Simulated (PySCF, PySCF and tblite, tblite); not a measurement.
# C5H8AsO2−: a path driven as ring inversion, and NMR exchange, part 2 of 2

PySCF and tblite. Atoms count from 0. The steps go on from the part before.

### Step 11. Shieldings, end: PBE0/pcSseg-1

The job: settings as JSON, then the geometry in Å.

```
{"job": {"kind": "nmr", "xc": "PBE0", "basis": "pcSseg-1", "pop": false}, "charge": -1, "multiplicity": 1}
O      2.886129     0.707347    -0.319553
C      1.924639     0.774014     0.445699
O      1.576059     1.744877     1.163101
C      0.959314    -0.454326     0.561172
C      0.331999    -0.770306    -0.804297
C     -1.130378    -0.311762    -0.845641
C     -1.324194     0.844375     0.125347
As    -0.387935     0.300869     1.773710
H      1.512819    -1.317783     0.950864
H      0.388709    -1.841008    -1.034130
H      0.913872    -0.246944    -1.570564
H     -1.771308    -1.142668    -0.526414
H     -1.424211    -0.040129    -1.867875
H     -2.386511     1.072701     0.269476
H     -0.825345     1.744368    -0.241203
H     -1.259018    -1.030628     1.863170
```

What it wrote:

```text
coarse grid: 63368 points
cycle   1  E = -2580.5426077006  dE =  3.529e-01  |g| = 1.276e+00  |ddm| = 3.853e+00
cycle   2  E = -2579.9158469458  dE =  6.268e-01  |g| = 2.083e+00  |ddm| = 4.670e+00
cycle   3  E = -2580.7729811532  dE = -8.571e-01  |g| = 3.244e-01  |ddm| = 4.091e+00
cycle   4  E = -2580.7907338980  dE = -1.775e-02  |g| = 1.580e-01  |ddm| = 4.700e-01
cycle   5  E = -2580.7947427171  dE = -4.009e-03  |g| = 7.710e-02  |ddm| = 1.985e-01
cycle   6  E = -2580.7958270366  dE = -1.084e-03  |g| = 2.163e-02  |ddm| = 8.325e-02
cycle   7  E = -2580.7959244682  dE = -9.743e-05  |g| = 5.304e-03  |ddm| = 2.308e-02
cycle   8  E = -2580.7959310484  dE = -6.580e-06  |g| = 1.429e-03  |ddm| = 6.899e-03
final grid: 134512 points
cycle   9  E = -2580.7958400562  dE =  3.704e-08  |g| = 1.870e-03  |ddm| = 6.764e-03
cycle  10  E = -2580.7958392758  dE =  7.803e-07  |g| = 2.700e-03  |ddm| = 4.774e-03
cycle  11  E = -2580.7958407529  dE = -1.477e-06  |g| = 5.483e-04  |ddm| = 2.751e-03
cycle  12  E = -2580.7958408083  dE = -5.542e-08  |g| = 5.368e-05  |ddm| = 5.056e-04
cycle  13  E = -2580.7958408089  dE = -5.452e-10  |g| = 1.923e-05  |ddm| = 7.214e-05
converged SCF energy = -2580.7958408089

GIAO shielding tensors (ppm)
atom      isotropic    diamagn.    paramagn.     s11        s22        s33       span
  0 O        7.384     404.726    -397.342   -189.236    -67.338    278.725    467.961
  1 C        7.988     244.108    -236.120    -75.134     26.863     72.234    147.369
  2 O      -32.498     406.901    -439.398   -243.053    -59.982    205.542    448.595
  3 C      128.006     249.442    -121.436     85.351    131.581    167.085     81.734
  4 C      151.049     244.773     -93.724    125.847    158.633    168.668     42.821
  5 C      148.261     245.863     -97.601    122.224    148.097    174.462     52.238
  6 C      156.291     246.818     -90.526    135.936    160.761    172.177     36.241
  7 As    1510.816    2872.887   -1362.071   1280.444   1491.650   1760.354    479.911
  8 H       28.495      31.664      -3.169     25.019     27.017     33.449      8.430
  9 H       29.851      30.950      -1.099     24.534     28.046     36.973     12.439
 10 H       29.171      30.465      -1.294     23.802     28.276     35.436     11.634
 11 H       30.227      31.055      -0.827     25.601     28.038     37.044     11.443
 12 H       29.611      29.923      -0.311     23.885     27.116     37.833     13.948
 13 H       30.326      29.964       0.361     24.809     27.828     38.341     13.532
 14 H       30.466      29.991       0.476     26.151     27.917     37.331     11.180
 15 H       28.318      30.113      -1.795     22.504     23.783     38.665     16.161
```

It took 33 s on 1 thread of Arm Neoverse V1, shared host; peak memory 1 GiB.

This run: HOMO -1.49 eV, LUMO 4.60 eV.

### Step 12. Kinetics and line shapes

The job: settings as JSON, then the geometry in Å.

```
{"job": {"smiles": "O=C([O-])[C@@H]1CCC[As@@H]1", "charge": -1, "mult": 1, "motion": "ring", "what": "5-membered ring", "atoms": [3, 4, 5, 6, 7], "ring": [3, 4, 5, 6, 7], "study": "path", "level": {"kind": "nmr", "xc": "PBE0", "basis": "pcSseg-1"}, "fields": [360, 700, 900], "first": 0, "seed": 582, "kind": "path"}, "charge": -1, "multiplicity": 1}
O      2.817811     0.680085    -0.487836
C      1.806588     0.860825     0.189978
O      1.304521     1.956588     0.550652
C      0.976677    -0.368196     0.673680
C      0.265844    -1.021340    -0.503581
C     -0.701286     0.018011    -1.055427
C     -1.547931     0.558758     0.095090
As    -0.409680     0.536468     1.727063
H      1.606958    -1.091028     1.207885
H     -0.292102    -1.909822    -0.172525
H      0.987084    -1.328637    -1.268454
H     -1.325079    -0.397861    -1.857593
H     -0.110356     0.833791    -1.476377
H     -2.434004    -0.064313     0.257834
H     -1.889243     1.575382    -0.124339
H     -1.063399    -0.829766     2.232539
```

What it wrote:

```text
stationary points (kcal/mol above the start)
  n  kind          group   xTB      DFT    lowest mode
  0  minimum      C1       0.00     0.00      72.8
  1  saddle       C1       9.05     7.74     -84.4
  2  minimum      C1       1.81     2.36      36.5

GFN2-xTB energies: T/K, barrier G, reaction G (kcal/mol), k forward, k back (1/s)
 150.00     9.04     1.77      0.208         79
 200.00     9.05     1.75        538   4.41e+04
 250.00     9.07     1.74    6.1e+04   2.01e+06
 298.15     9.11     1.73   1.31e+06    2.4e+07
 350.00     9.16     1.72   1.38e+07   1.63e+08
 400.00     9.23     1.71   7.54e+07   6.48e+08
 500.00     9.40     1.70   8.09e+08   4.49e+09

PBE0/pcSseg-1 + D3(BJ) energies: T/K, barrier G, reaction G (kcal/mol), k forward, k back (1/s)
 150.00     7.73     2.32       16.8   4.06e+04
 200.00     7.74     2.30   1.45e+04   4.77e+06
 250.00     7.76     2.29    8.5e+05   8.52e+07
 298.15     7.80     2.28   1.19e+07   5.55e+08
 350.00     7.86     2.27   9.07e+07   2.37e+09
 400.00     7.92     2.26   3.91e+08   6.73e+09
 500.00     8.09     2.25   3.02e+09   2.92e+10
```

Barriers by level (kcal/mol; entropies in cal/(mol K)). Zero-point and thermal terms come from xTB in every row. ΔG‡ leaves symmetry out; the rate counts one path; effective ΔG‡, where given, is the barrier that would give that rate by Eyring's equation alone:

```csv
level,ΔE‡,with zero-point,ΔH‡,ΔS‡,ΔG‡ (298 K),ΔE of reaction,k at 298 K (1/s),effective ΔG‡
GFN2-xTB,9.05,9.10,8.91,-0.7,9.11,1.81,1.3e+06,9.11
PBE0/pcSseg-1 + D3(BJ),7.74,7.79,7.60,-0.7,7.80,2.36,1.2e+07,7.80
```

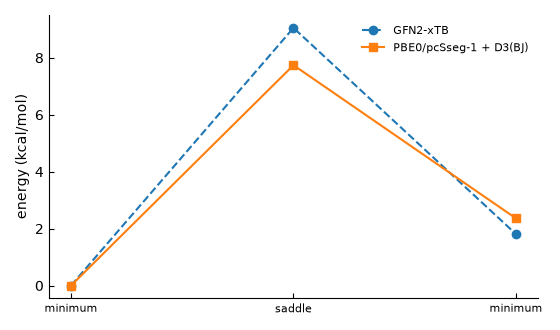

The xTB stationary points, at both levels.

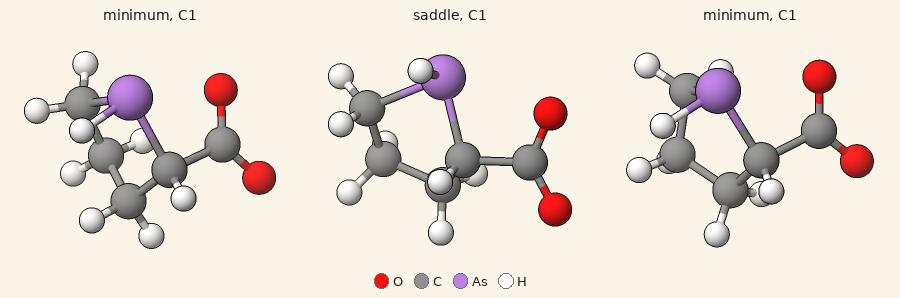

The stationary points in order.

Sites that the driver pairs across this motion, and where their lines would merge (no couplings; faster rotations or exchange between molecules can average them sooner):

```csv
nucleus,sites: shielding (ppm),proton frequency (MHz),spread (Hz),coalescence (K),lines at 298 K
¹⁷O,O2: -56.9; O2 (end): -32.5,900,2977,not given,–
¹³C,C5: 157.7; C5 (end): 148.3,900,2140,not given,–
¹³C,C6: 165.1; C6 (end): 156.3,900,1984,not given,–
¹³C,C4: 145.2; C4 (end): 151.0,900,1324,not given,–
¹³C,C3: 124.9; C3 (end): 128.0,900,700,not given,–
¹³C,C1: 10.7; C1 (end): 8.0,900,617,not given,–
¹⁷O,O0: 2.7; O0 (end): 7.4,900,569,not given,–
¹H,H9: 30.35; H9 (end): 29.85,900,446,not given,–
```

A dash: the driver gave no coalescence for this row (it judged the minor form too scarce).

Rows that set an atom against itself at the end compare its shielding in the two forms.

Lines of quadrupolar nuclei are broad, so their coalescence could hardly be seen.

### Step 13. Shieldings, start: PBE0/pcSseg-1

The job: settings as JSON, then the geometry in Å.

```
{"job": {"kind": "nmr", "xc": "PBE0", "basis": "pcSseg-1", "d3": false, "pop": false}, "charge": -1, "multiplicity": 1}
O      2.817811     0.680085    -0.487836
C      1.806588     0.860825     0.189978
O      1.304521     1.956588     0.550652
C      0.976677    -0.368196     0.673680
C      0.265844    -1.021340    -0.503581
C     -0.701286     0.018011    -1.055427
C     -1.547931     0.558758     0.095090
As    -0.409680     0.536468     1.727063
H      1.606958    -1.091028     1.207885
H     -0.292102    -1.909822    -0.172525
H      0.987084    -1.328637    -1.268454
H     -1.325079    -0.397861    -1.857593
H     -0.110356     0.833791    -1.476377
H     -2.434004    -0.064313     0.257834
H     -1.889243     1.575382    -0.124339
H     -1.063399    -0.829766     2.232539
```

What it wrote:

```text
coarse grid: 63368 points
cycle   1  E = -2580.5461765294  dE =  3.622e-01  |g| = 1.276e+00  |ddm| = 3.845e+00
cycle   2  E = -2579.8928972663  dE =  6.533e-01  |g| = 2.103e+00  |ddm| = 4.897e+00
cycle   3  E = -2580.7746957780  dE = -8.818e-01  |g| = 3.378e-01  |ddm| = 4.329e+00
cycle   4  E = -2580.7934455966  dE = -1.875e-02  |g| = 1.723e-01  |ddm| = 4.851e-01
cycle   5  E = -2580.7981175483  dE = -4.672e-03  |g| = 8.275e-02  |ddm| = 2.139e-01
cycle   6  E = -2580.7993448358  dE = -1.227e-03  |g| = 2.149e-02  |ddm| = 8.800e-02
cycle   7  E = -2580.7994456901  dE = -1.009e-04  |g| = 5.338e-03  |ddm| = 2.389e-02
cycle   8  E = -2580.7994523131  dE = -6.623e-06  |g| = 1.428e-03  |ddm| = 6.621e-03
final grid: 134512 points
cycle   9  E = -2580.7993708234  dE = -5.762e-08  |g| = 1.865e-03  |ddm| = 5.781e-03
cycle  10  E = -2580.7993700419  dE =  7.815e-07  |g| = 2.704e-03  |ddm| = 4.794e-03
cycle  11  E = -2580.7993715167  dE = -1.475e-06  |g| = 5.720e-04  |ddm| = 2.743e-03
cycle  12  E = -2580.7993715773  dE = -6.063e-08  |g| = 5.505e-05  |ddm| = 5.324e-04
cycle  13  E = -2580.7993715779  dE = -5.548e-10  |g| = 2.147e-05  |ddm| = 7.149e-05
converged SCF energy = -2580.7993715779

GIAO shielding tensors (ppm)
atom      isotropic    diamagn.    paramagn.     s11        s22        s33       span
  0 O        2.719     404.544    -401.826   -209.095    -68.990    286.240    495.335
  1 C       10.715     244.654    -233.939    -76.404     35.857     72.690    149.094
  2 O      -56.889     407.028    -463.916   -291.903    -49.505    170.742    462.645
  3 C      124.916     250.219    -125.303     92.659    122.969    159.118     66.459
  4 C      145.201     245.887    -100.686    125.125    148.647    161.832     36.708
  5 C      157.715     246.660     -88.946    132.339    167.517    173.288     40.948
  6 C      165.054     245.755     -80.701    136.080    171.939    187.143     51.062
  7 As    1550.394    2872.043   -1321.648   1380.366   1616.704   1654.114    273.748
  8 H       28.492      32.034      -3.542     25.599     26.525     33.352      7.753
  9 H       30.347      31.359      -1.012     26.517     27.041     37.482     10.965
 10 H       29.313      30.556      -1.243     24.567     26.742     36.631     12.064
 11 H       30.136      30.185      -0.049     24.359     28.287     37.763     13.404
 12 H       29.725      30.483      -0.758     25.996     27.154     36.025     10.029
 13 H       30.089      30.242      -0.152     24.456     27.624     38.188     13.732
 14 H       30.180      29.476       0.704     24.647     27.913     37.980     13.333
 15 H       28.148      29.894      -1.746     22.090     22.868     39.486     17.397
```

It took 34 s on 1 thread of Arm Neoverse V1, shared host; peak memory 1 GiB.

This run: HOMO -1.50 eV, LUMO 4.64 eV.

### Step 14. Single-point energy, saddle of leg 1: PBE0/pcSseg-1

The job: settings as JSON, then the geometry in Å.

```
{"job": {"kind": "sp", "xc": "PBE0", "basis": "pcSseg-1", "d3": false, "pop": false}, "charge": -1, "multiplicity": 1}
O      3.206027    -0.464475     0.255550
C      2.299756     0.226870     0.723407
O      2.390094     1.266174     1.419710
C      0.816544    -0.197997     0.474493
C      0.412011    -0.394249    -0.982637
C     -1.119792    -0.245233    -1.130536
C     -1.749171     0.294909     0.162203
As    -0.280833     1.296991     1.115432
H      0.607294    -1.115720     1.042817
H      0.753808    -1.363298    -1.357124
H      0.910484     0.374781    -1.582595
H     -1.574792    -1.207256    -1.395277
H     -1.335088     0.441728    -1.956277
H     -2.075789    -0.538444     0.790130
H     -2.634781     0.894407    -0.066072
H     -0.625772     0.730813     2.486777
```

What it wrote:

```text
coarse grid: 63368 points
cycle   1  E = -2580.5350911321  dE =  3.048e-01  |g| = 1.279e+00  |ddm| = 3.857e+00
cycle   2  E = -2579.8476222746  dE =  6.875e-01  |g| = 2.119e+00  |ddm| = 4.733e+00
cycle   3  E = -2580.7599280279  dE = -9.123e-01  |g| = 3.515e-01  |ddm| = 4.260e+00
cycle   4  E = -2580.7820517242  dE = -2.212e-02  |g| = 1.537e-01  |ddm| = 5.160e-01
cycle   5  E = -2580.7868712681  dE = -4.820e-03  |g| = 6.273e-02  |ddm| = 2.075e-01
cycle   6  E = -2580.7876416994  dE = -7.704e-04  |g| = 2.941e-02  |ddm| = 8.335e-02
cycle   7  E = -2580.7877962785  dE = -1.546e-04  |g| = 6.637e-03  |ddm| = 2.810e-02
cycle   8  E = -2580.7878058678  dE = -9.589e-06  |g| = 1.584e-03  |ddm| = 8.419e-03
final grid: 134512 points
cycle   9  E = -2580.7878687925  dE =  2.234e-07  |g| = 2.058e-03  |ddm| = 4.743e-03
cycle  10  E = -2580.7878678579  dE =  9.346e-07  |g| = 2.959e-03  |ddm| = 5.053e-03
cycle  11  E = -2580.7878696912  dE = -1.833e-06  |g| = 4.414e-04  |ddm| = 2.825e-03
cycle  12  E = -2580.7878697280  dE = -3.678e-08  |g| = 7.212e-05  |ddm| = 4.686e-04
cycle  13  E = -2580.7878697289  dE = -8.999e-10  |g| = 1.899e-05  |ddm| = 7.057e-05
converged SCF energy = -2580.7878697289
```

Wall time 16 s (1 thread of Arm Neoverse V1, shared host); peak memory 0.79 GiB.

This run: HOMO -1.34 eV, LUMO 4.06 eV.

### Step 15. Shieldings, end: PBE0/pcSseg-1

The job: settings as JSON, then the geometry in Å.

```
{"job": {"kind": "nmr", "xc": "PBE0", "basis": "pcSseg-1", "d3": false, "pop": false}, "charge": -1, "multiplicity": 1}
O      2.886129     0.707347    -0.319553
C      1.924639     0.774014     0.445699
O      1.576059     1.744877     1.163101
C      0.959314    -0.454326     0.561172
C      0.331999    -0.770306    -0.804297
C     -1.130378    -0.311762    -0.845641
C     -1.324194     0.844375     0.125347
As    -0.387935     0.300869     1.773710
H      1.512819    -1.317783     0.950864
H      0.388709    -1.841008    -1.034130
H      0.913872    -0.246944    -1.570564
H     -1.771308    -1.142668    -0.526414
H     -1.424211    -0.040129    -1.867875
H     -2.386511     1.072701     0.269476
H     -0.825345     1.744368    -0.241203
H     -1.259018    -1.030628     1.863170
```

What it wrote:

```text
coarse grid: 63368 points
cycle   1  E = -2580.5426077006  dE =  3.529e-01  |g| = 1.276e+00  |ddm| = 3.853e+00
cycle   2  E = -2579.9158469458  dE =  6.268e-01  |g| = 2.083e+00  |ddm| = 4.670e+00
cycle   3  E = -2580.7729811532  dE = -8.571e-01  |g| = 3.244e-01  |ddm| = 4.091e+00
cycle   4  E = -2580.7907338980  dE = -1.775e-02  |g| = 1.580e-01  |ddm| = 4.700e-01
cycle   5  E = -2580.7947427171  dE = -4.009e-03  |g| = 7.710e-02  |ddm| = 1.985e-01
cycle   6  E = -2580.7958270366  dE = -1.084e-03  |g| = 2.163e-02  |ddm| = 8.325e-02
cycle   7  E = -2580.7959244682  dE = -9.743e-05  |g| = 5.304e-03  |ddm| = 2.308e-02
cycle   8  E = -2580.7959310484  dE = -6.580e-06  |g| = 1.429e-03  |ddm| = 6.899e-03
final grid: 134512 points
cycle   9  E = -2580.7958400562  dE =  3.704e-08  |g| = 1.870e-03  |ddm| = 6.764e-03
cycle  10  E = -2580.7958392758  dE =  7.803e-07  |g| = 2.700e-03  |ddm| = 4.774e-03
cycle  11  E = -2580.7958407529  dE = -1.477e-06  |g| = 5.483e-04  |ddm| = 2.751e-03
cycle  12  E = -2580.7958408083  dE = -5.542e-08  |g| = 5.368e-05  |ddm| = 5.056e-04
cycle  13  E = -2580.7958408089  dE = -5.452e-10  |g| = 1.923e-05  |ddm| = 7.214e-05
converged SCF energy = -2580.7958408089

GIAO shielding tensors (ppm)
atom      isotropic    diamagn.    paramagn.     s11        s22        s33       span
  0 O        7.384     404.726    -397.342   -189.236    -67.338    278.725    467.961
  1 C        7.988     244.108    -236.120    -75.134     26.863     72.234    147.369
  2 O      -32.498     406.901    -439.398   -243.053    -59.982    205.542    448.595
  3 C      128.006     249.442    -121.436     85.351    131.581    167.085     81.734
  4 C      151.049     244.773     -93.724    125.847    158.633    168.668     42.821
  5 C      148.261     245.863     -97.601    122.224    148.097    174.462     52.238
  6 C      156.291     246.818     -90.526    135.936    160.761    172.177     36.241
  7 As    1510.816    2872.887   -1362.071   1280.444   1491.650   1760.354    479.911
  8 H       28.495      31.664      -3.169     25.019     27.017     33.449      8.430
  9 H       29.851      30.950      -1.099     24.534     28.046     36.973     12.439
 10 H       29.171      30.465      -1.294     23.802     28.276     35.436     11.634
 11 H       30.227      31.055      -0.827     25.601     28.038     37.044     11.443
 12 H       29.611      29.923      -0.311     23.885     27.116     37.833     13.948
 13 H       30.326      29.964       0.361     24.809     27.828     38.341     13.532
 14 H       30.466      29.991       0.476     26.151     27.917     37.331     11.180
 15 H       28.318      30.113      -1.795     22.504     23.783     38.665     16.161
```

Run time: 36 s. Hardware: 1 thread of Arm Neoverse V1, shared host; peak memory 1 GiB.

In short: HOMO -1.49 eV, LUMO 4.60 eV.

### Step 16. Second level: PBE0/pcSseg-1

The job, as its differences from that of step 12:

```diff
@@ -1,2 +1,2 @@
-{"job": {"smiles": "O=C([O-])[C@@H]1CCC[As@@H]1", "charge": -1, "mult": 1, "motion": "ring", "what": "5-membered ring", "atoms": [3, 4, 5, 6, 7], "ring": [3, 4, 5, 6, 7], "study": "path", "level": {"kind": "nmr", "xc": "PBE0", "basis": "pcSseg-1"}, "fields": [360, 700, 900], "first": 0, "seed": 582, "kind": "path"}, "charge": -1, "multiplicity": 1}
+{"job": {"smiles": "O=C([O-])[C@@H]1CCC[As@@H]1", "charge": -1, "mult": 1, "motion": "ring", "what": "5-membered ring", "atoms": [3, 4, 5, 6, 7], "ring": [3, 4, 5, 6, 7], "study": "path", "level": {"kind": "nmr", "xc": "PBE0", "basis": "pcSseg-1", "wide": true, "d3": false}, "fields": [360, 700, 900], "first": 0, "seed": 582, "kind": "pathvar"}, "charge": -1, "multiplicity": 1}
 O      2.817811     0.680085    -0.487836
```

What it wrote:

```text
stationary points (kcal/mol above the start)
  n  kind          group   xTB      DFT    lowest mode
  0  minimum      C1       0.00     0.00      72.8
  1  saddle       C1       9.05     7.22     -84.4
  2  minimum      C1       1.81     2.22      36.5

GFN2-xTB energies: T/K, barrier G, reaction G (kcal/mol), k forward, k back (1/s)
 150.00     9.04     1.77      0.208         79
 200.00     9.05     1.75        538   4.41e+04
 250.00     9.07     1.74    6.1e+04   2.01e+06
 298.15     9.11     1.73   1.31e+06    2.4e+07
 350.00     9.16     1.72   1.38e+07   1.63e+08
 400.00     9.23     1.71   7.54e+07   6.48e+08
 500.00     9.40     1.70   8.09e+08   4.49e+09

PBE0/pcSseg-1 + D3(BJ) energies: T/K, barrier G, reaction G (kcal/mol), k forward, k back (1/s)
 150.00     7.73     2.32       16.8   4.06e+04
 200.00     7.74     2.30   1.45e+04   4.77e+06
 250.00     7.76     2.29    8.5e+05   8.52e+07
 298.15     7.80     2.28   1.19e+07   5.55e+08
 350.00     7.86     2.27   9.07e+07   2.37e+09
 400.00     7.92     2.26   3.91e+08   6.73e+09
 500.00     8.09     2.25   3.02e+09   2.92e+10

PBE0/pcSseg-1 energies: T/K, barrier G, reaction G (kcal/mol), k forward, k back (1/s)
 150.00     7.21     2.18       97.6   1.45e+05
 200.00     7.22     2.16   5.41e+04   1.24e+07
 250.00     7.24     2.14   2.44e+06   1.83e+08
 298.15     7.28     2.13   2.88e+07   1.06e+09
 350.00     7.33     2.12   1.93e+08   4.09e+09
 400.00     7.40     2.12   7.57e+08   1.09e+10
 500.00     7.57     2.11   5.12e+09   4.28e+10
```

Barriers by level (kcal/mol; entropies in cal/(mol K)). Zero-point and thermal terms come from xTB in every row. ΔG‡ leaves symmetry out; the rate counts one path; effective ΔG‡, where given, is the barrier that would give that rate by Eyring's equation alone:

```csv
level,ΔE‡,with zero-point,ΔH‡,ΔS‡,ΔG‡ (298 K),ΔE of reaction,k at 298 K (1/s),effective ΔG‡
GFN2-xTB,9.05,9.10,8.91,-0.7,9.11,1.81,1.3e+06,9.11
PBE0/pcSseg-1 + D3(BJ),7.74,7.79,7.60,-0.7,7.80,2.36,1.2e+07,7.80
PBE0/pcSseg-1,7.22,7.27,7.08,-0.7,7.28,2.22,2.9e+07,7.28
```

### Step 17. Outcome

What follows sums up all 2 parts.

| quantity | value |
| --- | --- |
| barrier (PBE0/pcSseg-1 + D3(BJ)) | ΔE‡ 7.7, ΔG‡(298 K) 7.8 kcal/mol |
| barrier (GFN2-xTB) | ΔE‡ 9.1 kcal/mol |
| rate at 298 K | 1.2e+07 s⁻¹ |
| end of the path | 2.4 kcal/mol from the start |

The barrier is 7.7 kcal/mol at the DFT level (xTB: 9.1); with thermal terms and the count of paths the DFT value gives a rate of 1.2e+07 s⁻¹ at 298 K. An error of 1.4 kcal/mol changes that rate tenfold. PBE0/pcSseg-1 moves the barrier from 7.7 to 7.2 kcal/mol.
